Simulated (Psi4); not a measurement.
SiH2: geometry relaxation

System: SiH2.
Method: r2SCAN/def2-SVP, RKS (Psi4 1.11).

The geometry comes from this level: GFN2-xTB.

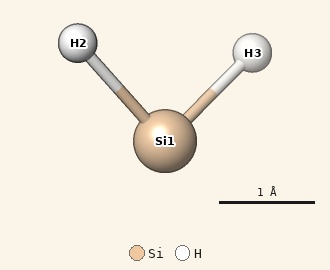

Fig. 1: The starting structure (ball-and-stick view, seen at a tilt; atoms are numbered from 1 in the order of the input).

## Input (run.py)
```python
import numpy as np
from ase.calculators.psi4 import Psi4
from ase import Atoms
from ase.optimize import BFGSLineSearch

a = Atoms(['Si', 'H', 'H'], positions=[
    [0.005220, -0.008160, -0.655700],
    [1.110230, -0.020010, 0.337410],
    [-1.115450, 0.028170, 0.318290],
])
calc = Psi4(atoms=a, method='r2scan', basis='def2-SVP', memory='1600MB', num_threads=1, charge=0, multiplicity=1, label='calc', reference='rks')
a.calc = calc

opt = BFGSLineSearch(a)
done = opt.run(fmax=0.02, steps=60)
print('converged:', done)
for s, p in zip(a.symbols, a.positions):
    print(f'{s:2s} {p[0]:12.6f} {p[1]:12.6f} {p[2]:12.6f}')
```

Command:
```bash
python run.py
```

## Log
```
gradient() will perform analytic gradient computation.

   => Loading Basis Set <=

    Name: DEF2-SVP
    Role: ORBITAL
    Keyword: BASIS

         ---------------------------------------------------------
                                   SCF
                              RKS Reference
                        1 Threads,   1525 MiB Core
         ---------------------------------------------------------

  ==> Geometry <==

    Molecular point group: c1
    Full point group: C1

    Geometry (in Angstrom), charge = 0, multiplicity = 1:

       Center              X                  Y                   Z               Mass
    ------------   -----------------  -----------------  -----------------  -----------------
         SI           0.000628969388    -0.000902983454    -0.072468609025    27.976926534650
         H            1.081848054952    -0.011077702944     1.014986740116     1.007825032230
         H           -1.099308060206     0.036144258091     0.996720536375     1.007825032230

  Running in c1 symmetry.

  Rotational constants: A =      7.70903  B =      7.02801  C =      3.67639 [cm^-1]
  Rotational constants: A = 231110.77566  B = 210694.45959  C = 110215.44359 [MHz]
  Nuclear repulsion =    9.901806342983036

  Charge       = 0
  Multiplicity = 1
  Electrons    = 16
  Nalpha       = 8
  Nbeta        = 8

  ==> Algorithm <==

  SCF Algorithm Type is DF.
  DIIS enabled.
  MOM disabled.
  Fractional occupation disabled.
  Guess Type is SAD.
  Energy threshold   = 1.00e-08
  Density threshold  = 1.00e-08
  Integral threshold = 1.00e-12

  ==> Primary Basis <==

  Basis Set: DEF2-SVP
    Blend: DEF2-SVP
    Number of shells: 14
    Number of basis functions: 28
    Number of Cartesian functions: 29
    Spherical Harmonics?: true
    Max angular momentum: 2

  ==> DFT Potential <==

   => LibXC <=

    Version 7.1.2

   => Composite Functional: R2SCAN <=

    r2SCAN Meta-GGA XC Functional  (0.1021/acs.jpclett.0c02405)

    Deriv               =              1
    GGA                 =           TRUE
    Meta                =           TRUE

    Exchange Hybrid     =          FALSE
    MP2 Hybrid          =          FALSE

   => Exchange Functionals <=

    1.0000   XC_MGGA_X_R2SCAN

   => Correlation Functionals <=

    1.0000   XC_MGGA_C_R2SCAN

   => LibXC Density Thresholds  <==

    XC_MGGA_C_R2SCAN:  1.00E-15
    XC_MGGA_X_R2SCAN:  1.00E-11

   => Molecular Quadrature <=

    Radial Scheme          =       TREUTLER
    Pruning Scheme         =           NONE
    Nuclear Scheme         =       TREUTLER

    Blocking Scheme        =         OCTREE
    BS radius alpha        =              1
    Pruning alpha          =              1
    Radial Points          =             75
    Spherical Points       =            302
    Total Points           =          65261
    Total Blocks           =            549
    Max Points             =            255
    Max Functions          =             28
    Weights Tolerance      =       1.00E-15

   => Loading Basis Set <=

    Name: (DEF2-SVP AUX)
    Role: JKFIT
    Keyword: DF_BASIS_SCF

  ==> Integral Setup <==

  DFHelper Memory: AOs need 0.001 GiB; user supplied 0.991 GiB.
  SCF_SUBTYPE=INCORE selected. In-core MEM_DF algorithm will be used.
  Using in-core AOs.

  ==> MemDFJK: Density-Fitted J/K Matrices <==

    J tasked:                   Yes
    K tasked:                    No
    wK tasked:                   No
    Memory [MiB]:              1014
    Algorithm:                 Core
    Schwarz Cutoff:           1E-12
    Mask sparsity (%):       0.0000
    Fitting Condition:        1E-10

   => Auxiliary Basis Set <=

  Basis Set: (DEF2-SVP AUX)
    Blend: DEF2-UNIVERSAL-JKFIT
    Number of shells: 50
    Number of basis functions: 164
    Number of Cartesian functions: 195
    Spherical Harmonics?: true
    Max angular momentum: 4

  Cached 100.0% of DFT collocation blocks in 0.127 [GiB].

  Minimum eigenvalue in the overlap matrix is 2.6556330888E-02.
  Reciprocal condition number of the overlap matrix is 7.4182247483E-03.
    Using symmetric orthogonalization.

  ==> Pre-Iterations <==

  SCF Guess: Superposition of Atomic Densities via on-the-fly atomic UHF (no occupation information).

   -------------------------
    Irrep   Nso     Nmo
   -------------------------
     A         28      28
   -------------------------
    Total      28      28
   -------------------------

  ==> Iterations <==

                           Total Energy        Delta E     RMS |[F,P]|

   @DF-RKS iter SAD:  -290.14578896129422   -2.90146e+02   0.00000e+00
   @DF-RKS iter   1:  -290.46001874019152   -3.14230e-01   5.10701e-03 ADIIS/DIIS
   @DF-RKS iter   2:  -290.47496629014449   -1.49475e-02   2.27955e-03 ADIIS/DIIS
   @DF-RKS iter   3:  -290.47832144284138   -3.35515e-03   1.52160e-04 ADIIS/DIIS
   @DF-RKS iter   4:  -290.47833804415097   -1.66013e-05   1.20402e-05 DIIS
   @DF-RKS iter   5:  -290.47833811911255   -7.49616e-08   6.41416e-06 DIIS
   @DF-RKS iter   6:  -290.47833814956147   -3.04489e-08   7.04737e-07 DIIS
   @DF-RKS iter   7:  -290.47833815001889   -4.57419e-10   3.34814e-08 DIIS
   @DF-RKS iter   8:  -290.47833815001957   -6.82121e-13   1.19876e-08 DIIS
   @DF-RKS iter   9:  -290.47833815001974   -1.70530e-13   2.23369e-09 DIIS
  Energy and wave function converged.

  ==> Post-Iterations <==

   Electrons on quadrature grid:
      Ntotal   =   16.0000049775 ; deviation = 4.977e-06

    Orbital Energies [Eh]
    ---------------------

    Doubly Occupied:

       1A    -65.840294     2A     -5.229357     3A     -3.581780
       4A     -3.571109     5A     -3.568241     6A     -0.475030
       7A     -0.301985     8A     -0.220979

    Virtual:

       9A     -0.140581    10A      0.018754    11A      0.076726
      12A      0.187560    13A      0.325635    14A      0.352892
      15A      0.409408    16A      0.417063    17A      0.417208
      18A      0.426289    19A      0.525438    20A      0.567353
      21A      0.684232    22A      0.838744    23A      1.456837
      24A      1.501516    25A      1.583381    26A      1.659166
      27A      2.075782    28A      2.106909

    Final Occupation by Irrep:
              A
    DOCC [     8 ]
    NA   [     8 ]
    NB   [     8 ]

  @DF-RKS Final Energy:  -290.47833815001974

   => Energetics <=

    Nuclear Repulsion Energy =              9.9018063429830363
    One-Electron Energy =                -421.4632643354538004
    Two-Electron Energy =                 142.6073628645839619
    DFT Exchange-Correlation Energy =     -21.5242430221329215
    Empirical Dispersion Energy =           0.0000000000000000
    VV10 Nonlocal Energy =                  0.0000000000000000
    Total Energy =                       -290.4783381500197379

Computation Completed

Properties will be evaluated at   0.000000,   0.000000,   0.000000 [a0]

Properties computed using the SCF density matrix

 Multipole Moments:

 ------------------------------------------------------------------------------------
     Multipole            Electronic (a.u.)      Nuclear  (a.u.)        Total (a.u.)
 ------------------------------------------------------------------------------------

 L = 1.  Multiply by 2.5417464519 to convert [e a0] to [Debye]
 Dipole X            :          0.0156500           -0.0163545           -0.0007045
 Dipole Y            :         -0.0215224            0.0234794            0.0019570
 Dipole Z            :         -1.7261050            1.8843343            0.1582293
 Magnitude           :                                                    0.1582429

 ------------------------------------------------------------------------------------

	total time  =          1 seconds =       0.02 minutes

         ------------------------------------------------------------
                                   SCF GRAD
         ------------------------------------------------------------

  ==> Geometry <==

    Molecular point group: c1
    Full point group: C1

    Geometry (in Angstrom), charge = 0, multiplicity = 1:

       Center              X                  Y                   Z               Mass
    ------------   -----------------  -----------------  -----------------  -----------------
         SI           0.000628969388    -0.000902983454    -0.072468609025    27.976926534650
         H            1.081848054952    -0.011077702944     1.014986740116     1.007825032230
         H           -1.099308060206     0.036144258091     0.996720536375     1.007825032230

  Nuclear repulsion =    9.901806342983036

  ==> Basis Set <==

  Basis Set: DEF2-SVP
    Blend: DEF2-SVP
    Number of shells: 14
    Number of basis functions: 28
    Number of Cartesian functions: 29
    Spherical Harmonics?: true
    Max angular momentum: 2

  ==> DFJKGrad: Density-Fitted SCF Gradients <==

    Gradient:                    1
    J tasked:                  Yes
    K tasked:                   No
    wK tasked:                  No
    Integrals threads:           1
    Memory [MiB]:             1144
    Schwarz Cutoff:          1E-12
    Fitting Condition:       1E-10

   => Auxiliary Basis Set <=

  Basis Set: (DEF2-SVP AUX)
    Blend: DEF2-UNIVERSAL-JKFIT
    Number of shells: 50
    Number of basis functions: 164
    Number of Cartesian functions: 195
    Spherical Harmonics?: true
    Max angular momentum: 4

  ==> DFT Potential <==

   => LibXC <=

    Version 7.1.2

   => Composite Functional: R2SCAN <=

    r2SCAN Meta-GGA XC Functional  (0.1021/acs.jpclett.0c02405)

    Deriv               =              1
    GGA                 =           TRUE
    Meta                =           TRUE

    Exchange Hybrid     =          FALSE
    MP2 Hybrid          =          FALSE

   => Exchange Functionals <=

    1.0000   XC_MGGA_X_R2SCAN

   => Correlation Functionals <=

    1.0000   XC_MGGA_C_R2SCAN

   => LibXC Density Thresholds  <==

    XC_MGGA_C_R2SCAN:  1.00E-15
    XC_MGGA_X_R2SCAN:  1.00E-11

   => Molecular Quadrature <=

    Radial Scheme          =       TREUTLER
    Pruning Scheme         =           NONE
    Nuclear Scheme         =       TREUTLER

    Blocking Scheme        =         OCTREE
    BS radius alpha        =              1
    Pruning alpha          =              1
    Radial Points          =             75
    Spherical Points       =            302
    Total Points           =          65261
    Total Blocks           =            549
    Max Points             =            255
    Max Functions          =             28
    Weights Tolerance      =       1.00E-15

  -Total Gradient:
     Atom            X                  Y                   Z
    ------   -----------------  -----------------  -----------------
       1        0.000181478241    -0.000002978665     0.000078961837
       2       -0.000069416682     0.000002744098     0.000100565602
       3       -0.000114060422     0.000005916161     0.000279918698

	total time  =          1 seconds =       0.02 minutes
```

## Standard output
```
Step[ FC]     Time          Energy          fmax
BFGSLineSearch:    0[  0] 18:41:30    -7904.258993       1.4724
BFGSLineSearch:    1[  2] 18:41:35    -7904.311349       0.1877
BFGSLineSearch:    2[  3] 18:41:38    -7904.316803       0.0948
BFGSLineSearch:    3[  4] 18:41:41    -7904.318191       0.0155
converged: True
Si     0.006261    -0.008989    -0.721417
H      1.087480    -0.019164     0.366038
H     -1.093676     0.028058     0.347772
```

## Trajectory as extended XYZ (Å, eV, eV/Å), 5 frames, from step=0 to step=4
```
3
Properties=species:S:1:pos:R:3:forces:R:3 step=0 energy=-7904.25906
Si    0.0052   -0.0082   -0.6557    0.0193  -0.0185  -1.4721
H     1.1102   -0.0200    0.3374    0.3647   0.0010   0.7253
H    -1.1155    0.0282    0.3183   -0.3838   0.0173   0.7255
3
Properties=species:S:1:pos:R:3:forces:R:3 step=1 energy=-7904.10209
Si    0.0054   -0.0083   -0.6705   -0.0271   0.0280   2.2363
H     1.1450   -0.0182    0.5424   -0.9178   0.0061  -1.1290
H    -1.1556    0.0316    0.5233    0.9447  -0.0343  -1.1214
3
Properties=species:S:1:pos:R:3:forces:R:3 step=2 energy=-7904.31141
Si    0.0053   -0.0082   -0.6603   -0.0004  -0.0010  -0.0837
H     1.1211   -0.0195    0.4013   -0.1845   0.0044   0.0287
H    -1.1280    0.0292    0.3822    0.1852  -0.0037   0.0308
3
Properties=species:S:1:pos:R:3:forces:R:3 step=3 energy=-7904.31687
Si    0.0053   -0.0082   -0.6613    0.0021  -0.0003  -0.0209
H     1.1031   -0.0189    0.4153   -0.0948   0.0020  -0.0032
H    -1.1099    0.0290    0.3964    0.0929  -0.0020   0.0002
3
Properties=species:S:1:pos:R:3:forces:R:3 step=4 energy=-7904.31826
Si    0.0053   -0.0082   -0.6621   -0.0093   0.0001  -0.0041
H     1.0865   -0.0184    0.4254    0.0036  -0.0001  -0.0052
H    -1.0946    0.0288    0.4071    0.0059  -0.0003  -0.0144
```

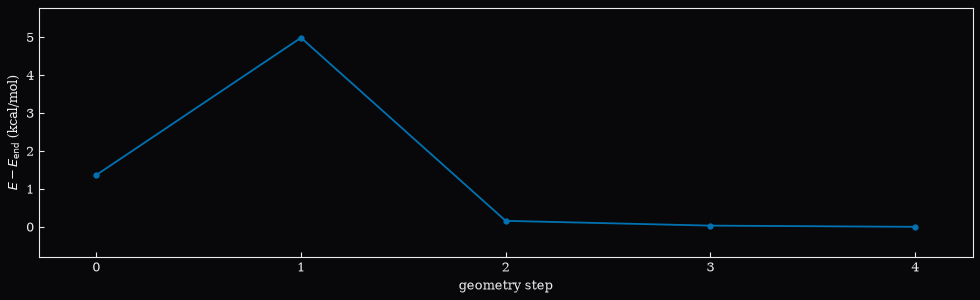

Fig. 2: Progress of the relaxation, step by step (steps are counted from 0).

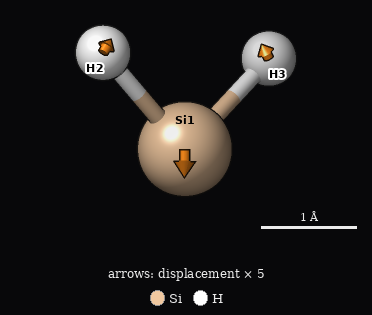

Fig. 3: The starting structure with the displacements as orange arrows, magnified 5 times (ball-and-stick view, seen at a tilt). The two geometries are laid on each other by the best rigid fit. Si1 moves most after the best rigid fit: 0.063 Å. By element the largest moves are Si 0.063 Å, H 0.039 Å. Distances before and after: Si1–H2 1.486 → 1.534 Å. Among the angles that change: H2–Si1–H3 97.1° → 90.7°. The energy falls by 1.37 kcal/mol in 4 geometry steps. The largest force component goes from 1.5 to 0.014 eV/Å. (Atoms are counted from 1 in the order of the input.)

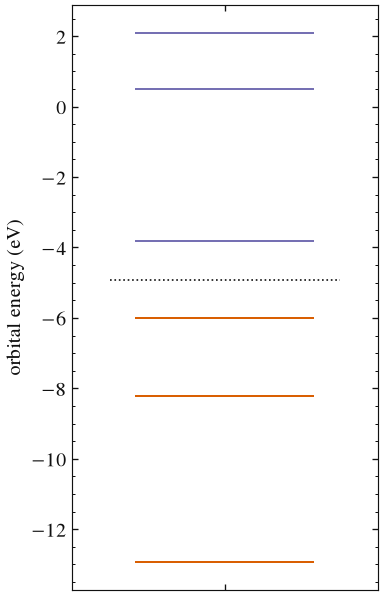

Fig. 4: Orbital energies near the frontier; the dotted line parts filled from empty levels, and levels within 0.02 eV of each other stand side by side. Highest filled −6.01 eV, lowest empty −3.83 eV, 2.18 eV apart.

## Results in brief

```tsv
quantity	value
outcome	converged
total energy	−290.478338 hartree
basis functions	28
HOMO	−6.01 eV
LUMO	−3.83 eV
dipole moment	0.40 D
hardware	1 thread of Intel Xeon (Granite Rapids), 64 GiB of memory available, shared host
wall time	14 s
peak memory	0.41 GiB
```
